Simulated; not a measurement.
CH6BN and related structures: several calculations on one system

## 1. Relaxation

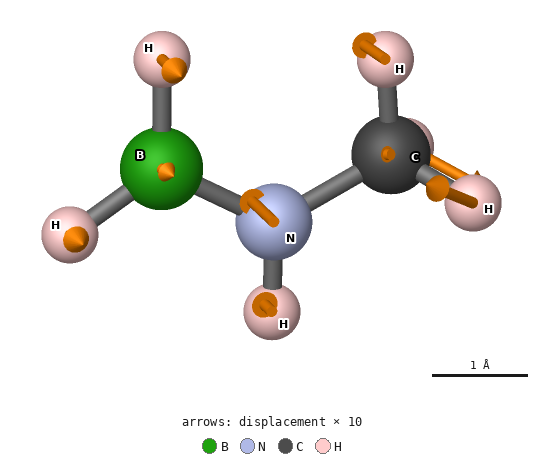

A relaxation of CH₆BN. The starting structure is drawn; orange arrows show the displacements, 10 times their true length. The two geometries are superimposed by the best rigid fit.

Style: ball-and-stick. Shown at a tilt.



Computed with an electronic-structure code, RKS PBE0-D4/def2-TZVP. Settings: force threshold 0.005 eV/Å; at most 200 steps.

> What did the optimiser do to the structure, and how much energy did it gain?

The largest move after the best rigid fit is that of an H atom, 0.10 Å. Largest moves by element: H 0.10 Å, N 0.09 Å, B 0.02 Å, C 0.02 Å. Some distances before and after: B–N 1.395 → 1.383 Å, C–N 1.454 → 1.444 Å. The energy falls by 2.05 kJ/mol in 6 accepted moves (8 points after the start). The largest force component goes from 0.45 to 0.0024 eV/Å. The line search rejected the trial steps at points 3, 6 of the run, counted from 0. The run took 19 s on 4 threads of Intel Xeon @ 2.50GHz (shared host).

## 2. Relaxation

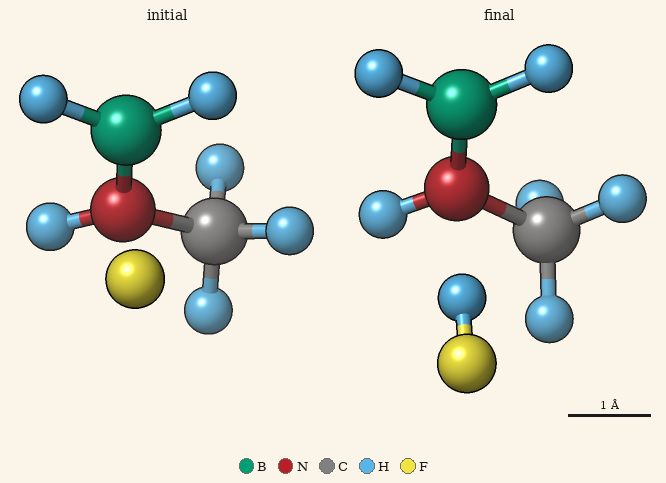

The structure of CH7BFN (started from a transition state, displaced along its imaginary mode) before (left) and after (right) a relaxation, at one scale.

The picture is a ball-and-stick view, seen from a free direction.

The calculation used RKS PBE0-D4/def2-TZVP.

Input file:
```yaml
crystal:
  periodic: [false, false, false]
  atoms:
    - {symbol: B, position_ang: [-0.547755, 1.103937, -0.153727]}
    - {symbol: N, position_ang: [-0.193397, -0.086091, 0.488831]}
    - {symbol: C, position_ang: [-0.119826, -1.353653, -0.207457]}
    - {symbol: H, position_ang: [-0.857810, 2.075167, 0.488808]}
    - {symbol: H, position_ang: [-0.491623, 1.172738, -1.357113]}
    - {symbol: H, position_ang: [1.307695, 0.861526, 0.361084]}
    - {symbol: F, position_ang: [1.630199, 1.455808, 0.118084]}
    - {symbol: H, position_ang: [-0.411034, -0.175601, 1.470693]}
    - {symbol: H, position_ang: [0.356213, -1.212115, -1.180435]}
    - {symbol: H, position_ang: [0.456285, -2.104137, 0.341904]}
    - {symbol: H, position_ang: [-1.129048, -1.737480, -0.370571]}
basis:
  gaussian: {orbitals: def2-TZVP}
hamiltonian: {xc: pbe0, dispersion: d4}
relax: {f_tol: 0.005, max_steps: 200}
```

Run as
```bash
dft run in.yaml --threads 4 --pin off --events-out ev --progress --plain --max-ram 9574MiB
```

Q: Summarise the run.

A: The energy falls by 265.7 kJ/mol in 12 accepted moves (14 points after the start). The largest force component goes from 23 to 0.0036 eV/Å. The line search rejected the trial steps at points 9, 12 of the run, counted from 0. The largest move after the best rigid fit is that of F7, 1.11 Å. By element the largest moves are F 1.11 Å, H 0.66 Å, B 0.32 Å, N 0.26 Å, C 0.12 Å. Some distances before and after: H6–F7 0.718 → 0.936 Å, B1–H5 1.207 → 1.195 Å, B1–H4 1.205 → 1.195 Å, N2–C3 1.448 → 1.454 Å. Bond angles that change, for instance: B1–N2–C3 122.5° → 126.4°, H4–B1–H5 119.9° → 122.9°. Among other motions, groups turn about N2–C3 by about 20°.

## 3. Reaction

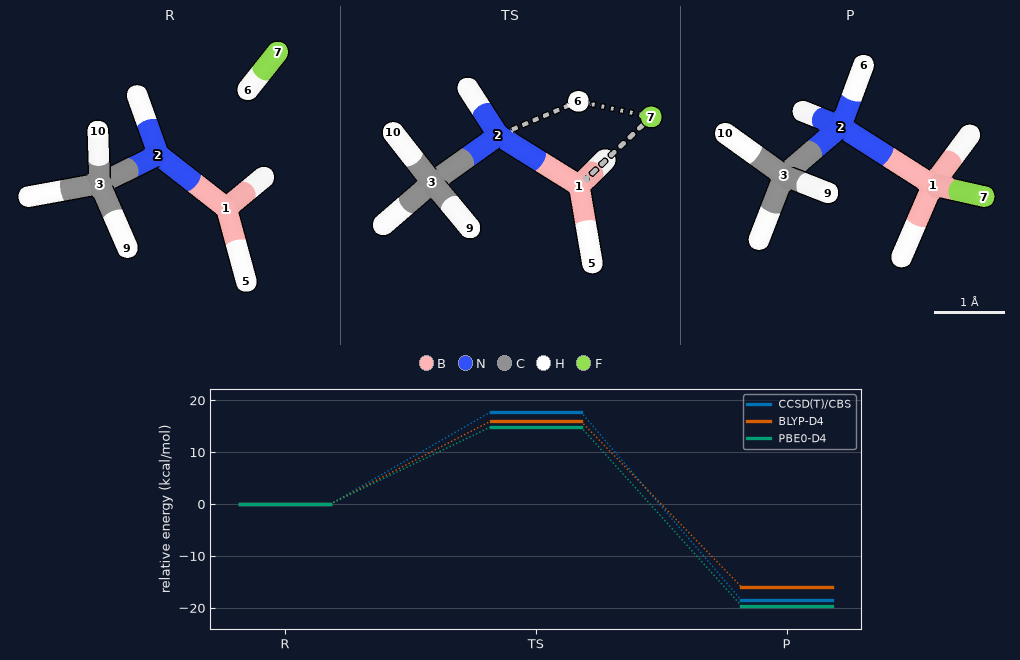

A reaction step of CH7BFN, with its energy diagram. A stick model, seen at a tilt. Dashed sticks mark bonds that form or break.

Stationary points at PBE0-D4/def2-TZVP, single-point energies with CCSD(T)/CBS, BLYP-D4, PBE0-D4 (def2-TZVPP where no basis is named). The energies are electronic, without zero-point or thermal terms, and both ends are the minima reached downhill from the saddle, with any fragments still in contact. CCSD(T)/CBS stands for a frozen-core estimate: MP2 correlation extrapolated from def2-TZVPP and def2-QZVPP, CCSD(T) minus MP2 from the smaller set.

Question: Describe the step and its energetics.

Answer: Counted by bonded pieces, R holds CH₆BN + HF and P holds CH₇BFN. From R over the saddle to P, bonds form: B–F (3.31 → 1.84 → 1.40 Å), H–N (1.91 → 1.40 → 1.02 Å). A bond breaks: F–H (0.94 → 1.08 → 2.59 Å). The saddle has one imaginary mode, 724i cm⁻¹. With CCSD(T)/CBS the barrier is 17.8 kcal/mol from R and 36.3 kcal/mol from P, and P lies 18.5 kcal/mol below R.

```
      level  barrier from R (kcal/mol)  barrier from P (kcal/mol)  P less R (kcal/mol)
CCSD(T)/CBS                       17.8                       36.3                −18.5
    BLYP-D4                       16.0                       31.9                −15.9
    PBE0-D4                       14.9                       34.4                −19.6
```

Against CCSD(T)/CBS, BLYP-D4 comes closest on the barrier from R (−1.8 kcal/mol) and PBE0-D4 misses most (−2.9 kcal/mol).
